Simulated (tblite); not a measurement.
**Relaxed scan, with input and output: C5H11OP**

System: C5H11OP.
Method: GFN2-xTB relaxed scan under a harmonic restraint, gas phase (tblite 0.8.0).

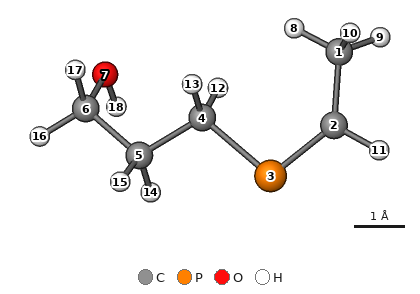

Fig. 1: The structure (ball-and-stick view, seen at a tilt; atoms are numbered from 1 in the order of the input).

## The input
```
{"job": {"xc": "GFN2-xTB", "basis": "xTB", "coordinate": [["t", [3, 2, 1, 0], 0.5], ["t", [3, 2, 1, 10], 0.5]], "kind": "drive"}, "charge": 0, "multiplicity": 1}
C     -2.901193    -0.595839     0.152174
C     -2.540265     0.812159     0.475155
P     -1.051895     1.553472     0.647675
C      0.163732     0.162405     0.326549
C      1.603729     0.660780     0.422635
C      2.595250    -0.433912     0.022314
O      2.420309    -0.870699    -1.304832
H     -2.032245    -1.214606    -0.049863
H     -3.556830    -0.618205    -0.719762
H     -3.455040    -1.035357     0.983909
H     -3.391472     1.466222     0.628810
H     -0.008471    -0.244014    -0.673884
H      0.002244    -0.635362     1.056127
H      1.736895     1.524642    -0.236172
H      1.824134     0.983451     1.441699
H      3.623929    -0.074339     0.174653
H      2.445868    -1.322752     0.640355
H      2.512563    -0.111730    -1.892113
```

The first line tells a small driver script what to run in tblite; the rest is the geometry in Å.

Command:
```bash
OMP_NUM_THREADS=1 python <driver script> task.json out
```

## Output
```
point  coordinate     E/eV
  0    103.900     -621.65373
  1    117.900     -621.48698
  2    131.900     -621.21222
  3    146.000     -620.83104
  4    160.300     -620.35296
  5    175.100     -619.80923
  6    199.300     -620.44208
  7    213.800     -620.89895
  8    227.800     -621.25107
  9    241.900     -621.51674
 10    255.900     -621.67279
 11    269.800     -621.71431
```

## Results in brief

- outcome: converged
- hardware: 1 CPU thread, shared host
- wall time: 3.7 s
- peak memory: 0.19 GiB

Hardware: one thread of Arm Neoverse V1. The machine was shared with other jobs.
